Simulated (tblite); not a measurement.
# Frequency calculation of C₅H₁₃BSSi

System: C₅H₁₃BSSi.
Method: GFN2-xTB harmonic vibrations, gas phase (tblite 0.8.0).

It belongs to a series of runs on one base structure; here: H on C replaced by cPr.

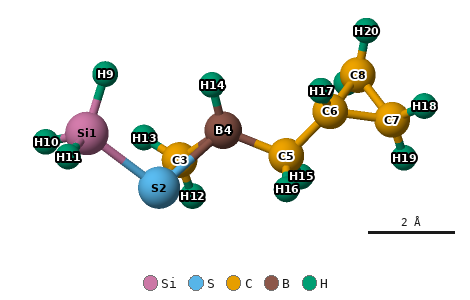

Fig. 1: The structure as given in the input (ball-and-stick view, seen at a tilt; atoms are numbered from 1 in the order of the input).

### The input
```
{"job": {"kind": "ir", "xc": "GFN2-xTB", "basis": "xTB"}, "charge": 0, "multiplicity": 1}
Si     3.863282     0.660194     0.287820
S      2.384700    -0.307855    -0.964729
C      1.538157    -1.403557     0.255104
B      0.569427    -0.185043     0.149896
C     -0.722359    -0.259283    -0.795469
C     -1.848343     0.648022    -0.344700
C     -3.267997     0.323947    -0.699347
C     -2.796835     0.186052     0.718267
H      3.201999     1.434137     1.328402
H      4.661589    -0.418834     0.862679
H      4.594558     1.476987    -0.665996
H      1.305189    -2.337947    -0.244312
H      2.178269    -1.574592     1.114359
H      0.695551     0.704594     0.908167
H     -1.106540    -1.281664    -0.850111
H     -0.460680     0.015022    -1.822959
H     -1.579525     1.698054    -0.329855
H     -3.944850     1.130561    -0.938800
H     -3.458331    -0.579826    -1.258873
H     -3.151515     0.897669     1.448531
H     -2.664668    -0.809694     1.113835
```

The first line tells a small driver script what to run in tblite; the rest is the geometry in Å.

Machine: 1 CPU thread, shared host.

Launched with:
```bash
OMP_NUM_THREADS=1 python <driver script> task.json out
```

### Log
```
mode    cm-1     km/mol
  1     -39.2      0.10
  2      47.5      0.19
  3      55.5      2.03
  4      83.5      0.92
  5     131.5     16.19
  6     160.4      7.78
  7     166.5      0.21
  8     274.7     41.77
  9     317.8      9.25
 10     376.8      0.19
 11     401.4     12.10
 12     482.7     58.64
 13     531.3     43.87
 14     559.3     39.57
 15     662.6      3.94
 16     694.4      5.58
 17     727.1    139.49
 18     757.6    313.74
 19     770.1    284.56
 20     772.7     69.66
 21     799.7      3.56
 22     843.3     69.85
 23     865.4     50.75
 24     881.2      1.86
 25     943.9      7.36
 26     977.6     12.32
 27     982.9     11.73
 28    1013.3      1.88
 29    1028.9      8.44
 30    1066.2      1.49
 31    1069.4     13.71
 32    1073.8      6.08
 33    1106.4      3.88
 34    1115.8     10.17
 35    1158.9      6.25
 36    1168.4     71.31
 37    1209.9     25.35
 38    1254.2      1.41
 39    1290.4     22.95
 40    1398.4     16.84
 41    1443.8      0.41
 42    1444.2      3.64
 43    1481.3      4.70
 44    1496.6      3.49
 45    2296.1    217.23
 46    2335.3    152.53
 47    2361.8    194.29
 48    2590.5    114.85
 49    2934.1     51.53
 50    2963.4     30.29
 51    3018.5     29.57
 52    3033.8     36.81
 53    3038.5     18.64
 54    3081.6     25.88
 55    3083.1     16.61
 56    3086.3     33.22
 57    3103.5     94.16
```

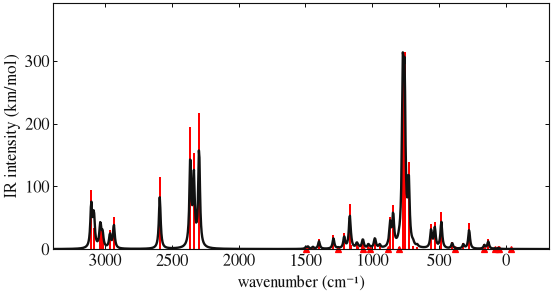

Fig. 2: Harmonic infrared spectrum, unscaled: sticks (degenerate modes added up, dark ones marked on the axis) with a Lorentzian envelope of 16 cm⁻¹ full width, scaled to the tallest stick; imaginary modes are drawn at negative wavenumbers. 57 modes from 39i to 3104 cm⁻¹, 1 imaginary beyond 8i (39i cm⁻¹): not a clean minimum; so soft a mode can be a shallow saddle, an incomplete relaxation or noise of the force constants. The strongest line is at 758 cm⁻¹ (314 km/mol).

### Key numbers

| quantity | value |
| --- | --- |
| outcome | converged |
| total energy | −640.3191 eV |
| zero-point energy | 102.9490 kcal/mol |
| wall time | 0.77 s |
| peak memory | 0.18 GiB |

Hardware used: one thread of Intel Xeon 6975P-C. The machine was shared with other jobs.
